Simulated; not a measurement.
Molecular dynamics of SnH₂Cl₂ (part 1 of 3)

SnH₂Cl₂, computed with RKS PBE-D4/def2-SVP.

It belongs to a series of runs on one base structure; here: dynamics from the highest image of the converged band. Figures and captions count atoms from 1; the log counts them from 0 in places.

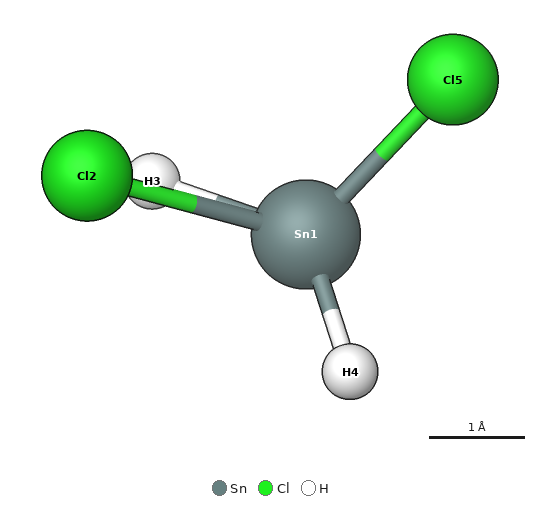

The starting structure (ball-and-stick view, seen on its broad side; atoms are numbered from 1 in the order of the input). Sticks mark near contacts.

## Key numbers

| quantity | value |
| --- | --- |
| outcome | finished |
| mean temperature over the second half | 2076 K |
| trajectory | 200 steps, 100 fs |
| ensemble | nve |
| temperature in the input | 300.0 K |
| time step | 0.5 fs |
| potential energy (last step) | −30891.8534 eV |
| mean-field energy (last step) | −30891.7291 eV |
| largest force (length of the vector) (last step) | 1.859 eV/Å |
| hardware | 2 threads of Arm Neoverse V2, 24 GiB of memory available, shared host |
| wall time | 2.8 min (CPU time 5.4 min) |
| peak memory | 0.12 GiB |

## Remarks

So short a trajectory is not equilibrated.

## Input file
```yaml
crystal:
  periodic: [false, false, false]
  atoms:
    - { symbol: Sn, position_ang: [0.280919, 0.078755, -0.415159] }
    - { symbol: Cl, position_ang: [1.254845, -0.021971, 2.043234] }
    - { symbol: H, position_ang: [1.901614, -0.087072, 0.340859] }
    - { symbol: H, position_ang: [-0.898812, 1.360294, -0.289706] }
    - { symbol: Cl, position_ang: [-1.061565, -1.876805, -0.633927] }
basis:
  gaussian: { orbitals: def2-SVP }
hamiltonian:
  xc: pbe
  dispersion: d4
md:
  timestep: 0.5
  n_steps: 200
  ensemble: nve
  temperature: 300.0
  initial_velocities: maxwell_boltzmann
  seed: 3930
```

Launch command:
```bash
dft run input.yaml --threads 2 --pin off --max-ram 3072MiB --backend cpu --events-out ev --progress --plain --runs-dir out
```

## The program's output
```
Engine: dft, aarch64-unknown-linux-gnu
Functional definition: PBE
  parameter kappa = 0.804
  parameter beta = 0.06672455060314922
  exchange = pbe_x(kappa = kappa, mu = beta*pi^2/3)
  correlation = pbe_c(beta = beta)
797 factors; their error is unknown
mean field evaluation 1: about -30890.0248 eV, gradient 2.0e1 eV
mean field evaluation 2: about -30882.7294 eV, gradient 5.0e1 eV
mean field evaluation 4: about -30891.1778 eV, gradient 4.7e0 eV
mean field evaluation 8: about -30891.2375 eV, gradient 7.9e-2 eV
mean field -30891.23753284 eV, -1135.2320404991 hartree, gradient 5.4e-5 eV, S^2 0.000000; 0 other end points of the search recorded, 0 dependent functions left out
the calculation of the forces begins
reference -30891.23756692 eV, -1135.2320417513 hartree; 29, 29 occupied and 43, 43 virtual orbitals, 797 factors
md step     0: t =     0.00 fs  T =   300.0 K  F+E_penalty+E_count = -30891.36145652 eV  E_kin = 0.116334 eV  conserved = -30891.24512252 eV  (25 SCF iters)
these checks for a lower state are left out or cut short: starts, cluster_reference, orbital_swaps, neighbouring_geometries, increment
797 factors; their error is unknown
mean field evaluation 16: about -30891.2638 eV, gradient 4.6e-1 eV
mean field -30891.23713618 eV, -1135.2320259221 hartree, gradient 2.2e-5 eV, S^2 0.000000; 0 other end points of the search recorded, 0 dependent functions left out
the calculation of the forces begins
reference -30891.23717027 eV, -1135.2320271747 hartree; 29, 29 occupied and 43, 43 virtual orbitals, 797 factors
md step     1: t =     0.50 fs  T =   299.1 K  F+E_penalty+E_count = -30891.36109866 eV  E_kin = 0.115976 eV  conserved = -30891.24512272 eV  (27 SCF iters)
[... from here on the SCF iterations and repeated set-up lines of each step are left out, up to the last step ...]
md step     2: t =     1.00 fs  T =   296.3 K  F+E_penalty+E_count = -30891.36002353 eV  E_kin = 0.114903 eV  conserved = -30891.24512030 eV  (28 SCF iters)
md step     3: t =     1.50 fs  T =   291.8 K  F+E_penalty+E_count = -30891.35827636 eV  E_kin = 0.113161 eV  conserved = -30891.24511494 eV  (27 SCF iters)
md step     4: t =     2.00 fs  T =   285.8 K  F+E_penalty+E_count = -30891.35594679 eV  E_kin = 0.110840 eV  conserved = -30891.24510726 eV  (28 SCF iters)
md step     5: t =     2.50 fs  T =   278.7 K  F+E_penalty+E_count = -30891.35316236 eV  E_kin = 0.108065 eV  conserved = -30891.24509762 eV  (27 SCF iters)
md step     6: t =     3.00 fs  T =   270.8 K  F+E_penalty+E_count = -30891.35007990 eV  E_kin = 0.104993 eV  conserved = -30891.24508704 eV  (28 SCF iters)
md step     7: t =     3.50 fs  T =   262.5 K  F+E_penalty+E_count = -30891.34687134 eV  E_kin = 0.101795 eV  conserved = -30891.24507643 eV  (28 SCF iters)
md step     8: t =     4.00 fs  T =   254.4 K  F+E_penalty+E_count = -30891.34370793 eV  E_kin = 0.098641 eV  conserved = -30891.24506688 eV  (28 SCF iters)
md step     9: t =     4.50 fs  T =   246.7 K  F+E_penalty+E_count = -30891.34074337 eV  E_kin = 0.095684 eV  conserved = -30891.24505960 eV  (28 SCF iters)
md step    10: t =     5.00 fs  T =   239.9 K  F+E_penalty+E_count = -30891.33809735 eV  E_kin = 0.093042 eV  conserved = -30891.24505500 eV  (28 SCF iters)
md step    11: t =     5.50 fs  T =   234.1 K  F+E_penalty+E_count = -30891.33584447 eV  E_kin = 0.090791 eV  conserved = -30891.24505369 eV  (26 SCF iters)
md step    12: t =     6.00 fs  T =   229.4 K  F+E_penalty+E_count = -30891.33400678 eV  E_kin = 0.088951 eV  conserved = -30891.24505570 eV  (26 SCF iters)
md step    13: t =     6.50 fs  T =   225.6 K  F+E_penalty+E_count = -30891.33255377 eV  E_kin = 0.087493 eV  conserved = -30891.24506061 eV  (26 SCF iters)
md step    14: t =     7.00 fs  T =   222.7 K  F+E_penalty+E_count = -30891.33140894 eV  E_kin = 0.086341 eV  conserved = -30891.24506763 eV  (25 SCF iters)
md step    15: t =     7.50 fs  T =   220.2 K  F+E_penalty+E_count = -30891.33046239 eV  E_kin = 0.085387 eV  conserved = -30891.24507569 eV  (26 SCF iters)
md step    16: t =     8.00 fs  T =   217.9 K  F+E_penalty+E_count = -30891.32958756 eV  E_kin = 0.084504 eV  conserved = -30891.24508361 eV  (26 SCF iters)
md step    17: t =     8.50 fs  T =   215.5 K  F+E_penalty+E_count = -30891.32865993 eV  E_kin = 0.083570 eV  conserved = -30891.24509024 eV  (26 SCF iters)
md step    18: t =     9.00 fs  T =   212.7 K  F+E_penalty+E_count = -30891.32757520 eV  E_kin = 0.082481 eV  conserved = -30891.24509457 eV  (26 SCF iters)
md step    19: t =     9.50 fs  T =   209.3 K  F+E_penalty+E_count = -30891.32626493 eV  E_kin = 0.081169 eV  conserved = -30891.24509596 eV  (26 SCF iters)
md step    20: t =    10.00 fs  T =   205.3 K  F+E_penalty+E_count = -30891.32470759 eV  E_kin = 0.079614 eV  conserved = -30891.24509401 eV  (26 SCF iters)
md step    21: t =    10.50 fs  T =   200.7 K  F+E_penalty+E_count = -30891.32293485 eV  E_kin = 0.077846 eV  conserved = -30891.24508863 eV  (26 SCF iters)
md step    22: t =    11.00 fs  T =   195.9 K  F+E_penalty+E_count = -30891.32103269 eV  E_kin = 0.075953 eV  conserved = -30891.24508019 eV  (26 SCF iters)
md step    23: t =    11.50 fs  T =   191.0 K  F+E_penalty+E_count = -30891.31913722 eV  E_kin = 0.074068 eV  conserved = -30891.24506904 eV  (25 SCF iters)
md step    24: t =    12.00 fs  T =   186.6 K  F+E_penalty+E_count = -30891.31742767 eV  E_kin = 0.072372 eV  conserved = -30891.24505591 eV  (26 SCF iters)
md step    25: t =    12.50 fs  T =   183.3 K  F+E_penalty+E_count = -30891.31611591 eV  E_kin = 0.071074 eV  conserved = -30891.24504150 eV  (25 SCF iters)
md step    26: t =    13.00 fs  T =   181.6 K  F+E_penalty+E_count = -30891.31543508 eV  E_kin = 0.070409 eV  conserved = -30891.24502657 eV  (26 SCF iters)
md step    27: t =    13.50 fs  T =   182.1 K  F+E_penalty+E_count = -30891.31562750 eV  E_kin = 0.070616 eV  conserved = -30891.24501179 eV  (26 SCF iters)
md step    28: t =    14.00 fs  T =   185.5 K  F+E_penalty+E_count = -30891.31693337 eV  E_kin = 0.071936 eV  conserved = -30891.24499785 eV  (25 SCF iters)
md step    29: t =    14.50 fs  T =   192.4 K  F+E_penalty+E_count = -30891.31958035 eV  E_kin = 0.074595 eV  conserved = -30891.24498529 eV  (24 SCF iters)
md step    30: t =    15.00 fs  T =   203.2 K  F+E_penalty+E_count = -30891.32377501 eV  E_kin = 0.078801 eV  conserved = -30891.24497447 eV  (26 SCF iters)
md step    31: t =    15.50 fs  T =   218.5 K  F+E_penalty+E_count = -30891.32969630 eV  E_kin = 0.084731 eV  conserved = -30891.24496568 eV  (26 SCF iters)
md step    32: t =    16.00 fs  T =   238.6 K  F+E_penalty+E_count = -30891.33749138 eV  E_kin = 0.092532 eV  conserved = -30891.24495914 eV  (26 SCF iters)
md step    33: t =    16.50 fs  T =   263.9 K  F+E_penalty+E_count = -30891.34727351 eV  E_kin = 0.102319 eV  conserved = -30891.24495454 eV  (25 SCF iters)
md step    34: t =    17.00 fs  T =   294.4 K  F+E_penalty+E_count = -30891.35912403 eV  E_kin = 0.114172 eV  conserved = -30891.24495185 eV  (26 SCF iters)
md step    35: t =    17.50 fs  T =   330.5 K  F+E_penalty+E_count = -30891.37309570 eV  E_kin = 0.128145 eV  conserved = -30891.24495058 eV  (25 SCF iters)
md step    36: t =    18.00 fs  T =   372.0 K  F+E_penalty+E_count = -30891.38922048 eV  E_kin = 0.144270 eV  conserved = -30891.24495005 eV  (25 SCF iters)
md step    37: t =    18.50 fs  T =   419.2 K  F+E_penalty+E_count = -30891.40752042 eV  E_kin = 0.162571 eV  conserved = -30891.24494942 eV  (26 SCF iters)
md step    38: t =    19.00 fs  T =   472.1 K  F+E_penalty+E_count = -30891.42802159 eV  E_kin = 0.183074 eV  conserved = -30891.24494763 eV  (24 SCF iters)
md step    39: t =    19.50 fs  T =   530.8 K  F+E_penalty+E_count = -30891.45077086 eV  E_kin = 0.205827 eV  conserved = -30891.24494351 eV  (26 SCF iters, 3 dispersion substeps)
md step    40: t =    20.00 fs  T =   595.5 K  F+E_penalty+E_count = -30891.47585287 eV  E_kin = 0.230917 eV  conserved = -30891.24493615 eV  (24 SCF iters, 3 dispersion substeps)
md step    41: t =    20.50 fs  T =   666.6 K  F+E_penalty+E_count = -30891.50340448 eV  E_kin = 0.258479 eV  conserved = -30891.24492512 eV  (25 SCF iters, 3 dispersion substeps)
md step    42: t =    21.00 fs  T =   744.5 K  F+E_penalty+E_count = -30891.53362132 eV  E_kin = 0.288710 eV  conserved = -30891.24491091 eV  (24 SCF iters, 3 dispersion substeps)
md step    43: t =    21.50 fs  T =   830.0 K  F+E_penalty+E_count = -30891.56675203 eV  E_kin = 0.321857 eV  conserved = -30891.24489496 eV  (24 SCF iters, 3 dispersion substeps)
md step    44: t =    22.00 fs  T =   923.7 K  F+E_penalty+E_count = -30891.60307735 eV  E_kin = 0.358198 eV  conserved = -30891.24487982 eV  (24 SCF iters, 3 dispersion substeps)
md step    45: t =    22.50 fs  T =  1026.4 K  F+E_penalty+E_count = -30891.64287283 eV  E_kin = 0.398004 eV  conserved = -30891.24486919 eV  (24 SCF iters, 3 dispersion substeps)
md step    46: t =    23.00 fs  T =  1138.5 K  F+E_penalty+E_count = -30891.68635545 eV  E_kin = 0.441488 eV  conserved = -30891.24486749 eV  (24 SCF iters, 3 dispersion substeps)
md step    47: t =    23.50 fs  T =  1260.3 K  F+E_penalty+E_count = -30891.73361765 eV  E_kin = 0.488737 eV  conserved = -30891.24488019 eV  (24 SCF iters, 3 dispersion substeps)
md step    48: t =    24.00 fs  T =  1391.6 K  F+E_penalty+E_count = -30891.78455200 eV  E_kin = 0.539640 eV  conserved = -30891.24491231 eV  (24 SCF iters, 3 dispersion substeps)
md step    49: t =    24.50 fs  T =  1531.3 K  F+E_penalty+E_count = -30891.83878322 eV  E_kin = 0.593817 eV  conserved = -30891.24496670 eV  (24 SCF iters, 3 dispersion substeps)
md step    50: t =    25.00 fs  T =  1677.7 K  F+E_penalty+E_count = -30891.89563159 eV  E_kin = 0.650589 eV  conserved = -30891.24504282 eV  (23 SCF iters, 3 dispersion substeps)
md step    51: t =    25.50 fs  T =  1828.3 K  F+E_penalty+E_count = -30891.95412505 eV  E_kin = 0.708989 eV  conserved = -30891.24513640 eV  (23 SCF iters, 3 dispersion substeps)
md step    52: t =    26.00 fs  T =  1980.0 K  F+E_penalty+E_count = -30892.01305701 eV  E_kin = 0.767815 eV  conserved = -30891.24524237 eV  (23 SCF iters, 3 dispersion substeps)
md step    53: t =    26.50 fs  T =  2129.3 K  F+E_penalty+E_count = -30892.07106390 eV  E_kin = 0.825709 eV  conserved = -30891.24535466 eV  (23 SCF iters, 3 dispersion substeps)
md step    54: t =    27.00 fs  T =  2272.6 K  F+E_penalty+E_count = -30892.12672070 eV  E_kin = 0.881257 eV  conserved = -30891.24546419 eV  (23 SCF iters, 3 dispersion substeps)
md step    55: t =    27.50 fs  T =  2406.3 K  F+E_penalty+E_count = -30892.17866605 eV  E_kin = 0.933105 eV  conserved = -30891.24556144 eV  (23 SCF iters, 3 dispersion substeps)
md step    56: t =    28.00 fs  T =  2527.4 K  F+E_penalty+E_count = -30892.22572714 eV  E_kin = 0.980086 eV  conserved = -30891.24564111 eV  (23 SCF iters, 3 dispersion substeps)
md step    57: t =    28.50 fs  T =  2633.7 K  F+E_penalty+E_count = -30892.26699755 eV  E_kin = 1.021297 eV  conserved = -30891.24570005 eV  (24 SCF iters, 3 dispersion substeps)
md step    58: t =    29.00 fs  T =  2723.6 K  F+E_penalty+E_count = -30892.30187878 eV  E_kin = 1.056142 eV  conserved = -30891.24573661 eV  (24 SCF iters, 3 dispersion substeps)
md step    59: t =    29.50 fs  T =  2796.3 K  F+E_penalty+E_count = -30892.33009809 eV  E_kin = 1.084347 eV  conserved = -30891.24575108 eV  (24 SCF iters, 3 dispersion substeps)
md step    60: t =    30.00 fs  T =  2852.0 K  F+E_penalty+E_count = -30892.35169649 eV  E_kin = 1.105950 eV  conserved = -30891.24574634 eV  (26 SCF iters, 3 dispersion substeps)
md step    61: t =    30.50 fs  T =  2891.5 K  F+E_penalty+E_count = -30892.36698528 eV  E_kin = 1.121260 eV  conserved = -30891.24572565 eV  (25 SCF iters, 3 dispersion substeps)
md step    62: t =    31.00 fs  T =  2916.1 K  F+E_penalty+E_count = -30892.37648687 eV  E_kin = 1.130793 eV  conserved = -30891.24569407 eV  (26 SCF iters, 3 dispersion substeps)
md step    63: t =    31.50 fs  T =  2927.5 K  F+E_penalty+E_count = -30892.38086547 eV  E_kin = 1.135211 eV  conserved = -30891.24565463 eV  (26 SCF iters, 3 dispersion substeps)
md step    64: t =    32.00 fs  T =  2927.6 K  F+E_penalty+E_count = -30892.38087178 eV  E_kin = 1.135261 eV  conserved = -30891.24561114 eV  (26 SCF iters, 3 dispersion substeps)
md step    65: t =    32.50 fs  T =  2918.5 K  F+E_penalty+E_count = -30892.37729010 eV  E_kin = 1.131723 eV  conserved = -30891.24556685 eV  (26 SCF iters, 3 dispersion substeps)
md step    66: t =    33.00 fs  T =  2902.1 K  F+E_penalty+E_count = -30892.37088847 eV  E_kin = 1.125363 eV  conserved = -30891.24552541 eV  (26 SCF iters, 3 dispersion substeps)
md step    67: t =    33.50 fs  T =  2880.2 K  F+E_penalty+E_count = -30892.36237430 eV  E_kin = 1.116887 eV  conserved = -30891.24548754 eV  (26 SCF iters, 3 dispersion substeps)
md step    68: t =    34.00 fs  T =  2854.5 K  F+E_penalty+E_count = -30892.35237651 eV  E_kin = 1.106922 eV  conserved = -30891.24545412 eV  (27 SCF iters, 3 dispersion substeps)
md step    69: t =    34.50 fs  T =  2826.4 K  F+E_penalty+E_count = -30892.34143226 eV  E_kin = 1.096005 eV  conserved = -30891.24542703 eV  (26 SCF iters, 3 dispersion substeps)
md step    70: t =    35.00 fs  T =  2796.8 K  F+E_penalty+E_count = -30892.32996612 eV  E_kin = 1.084559 eV  conserved = -30891.24540726 eV  (26 SCF iters, 3 dispersion substeps)
md step    71: t =    35.50 fs  T =  2766.7 K  F+E_penalty+E_count = -30892.31827951 eV  E_kin = 1.072886 eV  conserved = -30891.24539378 eV  (27 SCF iters, 3 dispersion substeps)
md step    72: t =    36.00 fs  T =  2736.5 K  F+E_penalty+E_count = -30892.30656110 eV  E_kin = 1.061175 eV  conserved = -30891.24538577 eV  (27 SCF iters, 3 dispersion substeps)
md step    73: t =    36.50 fs  T =  2706.5 K  F+E_penalty+E_count = -30892.29489580 eV  E_kin = 1.049512 eV  conserved = -30891.24538409 eV  (27 SCF iters, 3 dispersion substeps)
md step    74: t =    37.00 fs  T =  2676.4 K  F+E_penalty+E_count = -30892.28326138 eV  E_kin = 1.037873 eV  conserved = -30891.24538857 eV  (27 SCF iters, 3 dispersion substeps)
md step    75: t =    37.50 fs  T =  2646.2 K  F+E_penalty+E_count = -30892.27153601 eV  E_kin = 1.026139 eV  conserved = -30891.24539702 eV  (26 SCF iters, 3 dispersion substeps)
md step    76: t =    38.00 fs  T =  2615.2 K  F+E_penalty+E_count = -30892.25952392 eV  E_kin = 1.014116 eV  conserved = -30891.24540794 eV  (26 SCF iters, 3 dispersion substeps)
md step    77: t =    38.50 fs  T =  2582.8 K  F+E_penalty+E_count = -30892.24697631 eV  E_kin = 1.001555 eV  conserved = -30891.24542131 eV  (27 SCF iters, 3 dispersion substeps)
md step    78: t =    39.00 fs  T =  2548.3 K  F+E_penalty+E_count = -30892.23360122 eV  E_kin = 0.988165 eV  conserved = -30891.24543599 eV  (26 SCF iters, 3 dispersion substeps)
md step    79: t =    39.50 fs  T =  2510.8 K  F+E_penalty+E_count = -30892.21908385 eV  E_kin = 0.973635 eV  conserved = -30891.24544901 eV  (27 SCF iters, 3 dispersion substeps)
md step    80: t =    40.00 fs  T =  2469.6 K  F+E_penalty+E_count = -30892.20312375 eV  E_kin = 0.957666 eV  conserved = -30891.24545803 eV  (25 SCF iters, 3 dispersion substeps)
md step    81: t =    40.50 fs  T =  2424.1 K  F+E_penalty+E_count = -30892.18547115 eV  E_kin = 0.940010 eV  conserved = -30891.24546131 eV  (26 SCF iters, 3 dispersion substeps)
md step    82: t =    41.00 fs  T =  2373.8 K  F+E_penalty+E_count = -30892.16595986 eV  E_kin = 0.920503 eV  conserved = -30891.24545686 eV  (26 SCF iters, 3 dispersion substeps)
md step    83: t =    41.50 fs  T =  2318.6 K  F+E_penalty+E_count = -30892.14454353 eV  E_kin = 0.899102 eV  conserved = -30891.24544154 eV  (26 SCF iters, 3 dispersion substeps)
md step    84: t =    42.00 fs  T =  2258.8 K  F+E_penalty+E_count = -30892.12133850 eV  E_kin = 0.875925 eV  conserved = -30891.24541369 eV  (26 SCF iters, 3 dispersion substeps)
md step    85: t =    42.50 fs  T =  2195.3 K  F+E_penalty+E_count = -30892.09665755 eV  E_kin = 0.851285 eV  conserved = -30891.24537248 eV  (25 SCF iters, 3 dispersion substeps)
md step    86: t =    43.00 fs  T =  2129.3 K  F+E_penalty+E_count = -30892.07102850 eV  E_kin = 0.825710 eV  conserved = -30891.24531808 eV  (24 SCF iters, 3 dispersion substeps)
md step    87: t =    43.50 fs  T =  2062.9 K  F+E_penalty+E_count = -30892.04519204 eV  E_kin = 0.799940 eV  conserved = -30891.24525222 eV  (24 SCF iters, 3 dispersion substeps)
md step    88: t =    44.00 fs  T =  1998.3 K  F+E_penalty+E_count = -30892.02007504 eV  E_kin = 0.774896 eV  conserved = -30891.24517900 eV  (24 SCF iters, 3 dispersion substeps)
md step    89: t =    44.50 fs  T =  1938.3 K  F+E_penalty+E_count = -30891.99673177 eV  E_kin = 0.751628 eV  conserved = -30891.24510398 eV  (24 SCF iters, 3 dispersion substeps)
md step    90: t =    45.00 fs  T =  1885.7 K  F+E_penalty+E_count = -30891.97625526 eV  E_kin = 0.731220 eV  conserved = -30891.24503499 eV  (24 SCF iters, 3 dispersion substeps)
md step    91: t =    45.50 fs  T =  1843.0 K  F+E_penalty+E_count = -30891.95966075 eV  E_kin = 0.714681 eV  conserved = -30891.24498022 eV  (24 SCF iters, 3 dispersion substeps)
md step    92: t =    46.00 fs  T =  1812.4 K  F+E_penalty+E_count = -30891.94775947 eV  E_kin = 0.702812 eV  conserved = -30891.24494708 eV  (24 SCF iters, 3 dispersion substeps)
md step    93: t =    46.50 fs  T =  1795.1 K  F+E_penalty+E_count = -30891.94104386 eV  E_kin = 0.696103 eV  conserved = -30891.24494049 eV  (24 SCF iters, 3 dispersion substeps)
md step    94: t =    47.00 fs  T =  1791.3 K  F+E_penalty+E_count = -30891.93960908 eV  E_kin = 0.694647 eV  conserved = -30891.24496194 eV  (24 SCF iters, 3 dispersion substeps)
md step    95: t =    47.50 fs  T =  1800.3 K  F+E_penalty+E_count = -30891.94312815 eV  E_kin = 0.698120 eV  conserved = -30891.24500860 eV  (24 SCF iters, 3 dispersion substeps)
md step    96: t =    48.00 fs  T =  1820.1 K  F+E_penalty+E_count = -30891.95088934 eV  E_kin = 0.705815 eV  conserved = -30891.24507441 eV  (24 SCF iters, 3 dispersion substeps)
md step    97: t =    48.50 fs  T =  1848.3 K  F+E_penalty+E_count = -30891.96188764 eV  E_kin = 0.716737 eV  conserved = -30891.24515069 eV  (24 SCF iters, 3 dispersion substeps)
md step    98: t =    49.00 fs  T =  1881.8 K  F+E_penalty+E_count = -30891.97495434 eV  E_kin = 0.729726 eV  conserved = -30891.24522796 eV  (24 SCF iters, 3 dispersion substeps)
md step    99: t =    49.50 fs  T =  1917.6 K  F+E_penalty+E_count = -30891.98889943 eV  E_kin = 0.743601 eV  conserved = -30891.24529797 eV  (25 SCF iters, 3 dispersion substeps)
md step   100: t =    50.00 fs  T =  1952.9 K  F+E_penalty+E_count = -30892.00264110 eV  E_kin = 0.757287 eV  conserved = -30891.24535423 eV  (26 SCF iters, 3 dispersion substeps)
md step   101: t =    50.50 fs  T =  1985.4 K  F+E_penalty+E_count = -30892.01530542 eV  E_kin = 0.769912 eV  conserved = -30891.24539336 eV  (25 SCF iters, 3 dispersion substeps)
md step   102: t =    51.00 fs  T =  2013.7 K  F+E_penalty+E_count = -30892.02628326 eV  E_kin = 0.780869 eV  conserved = -30891.24541441 eV  (26 SCF iters, 3 dispersion substeps)
```
